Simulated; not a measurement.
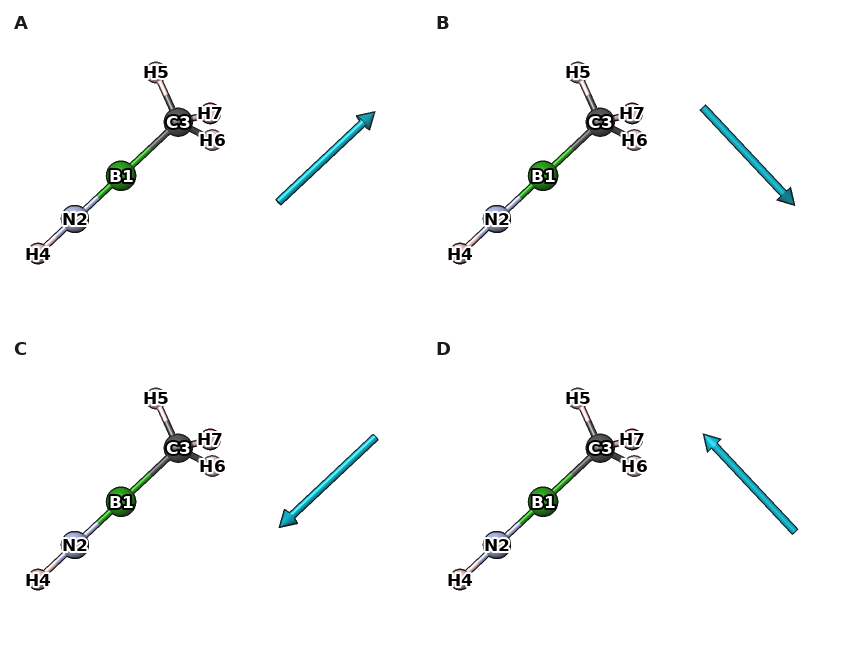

The same molecule four times, each with an arrow. The computed structure is the end point of a PBE0-D4/def2-TZVP optimisation. Level of theory: RKS PBE0-D4/def2-TZVP.

Which arrow points along the dipole moment, from the negative to the positive end?

Answer. A. The dipole moment is 0.88 D; it points from the side of H4 to the side of H5, H6, H7 (the outermost atoms at the two ends).

Cost: the PBE0-D4/def2-TZVP relaxation behind this (7 atoms in its input) took 16 s on 4 threads of Intel Xeon at 2.5 GHz. The host was shared, so the time is rough. The program was a development build.
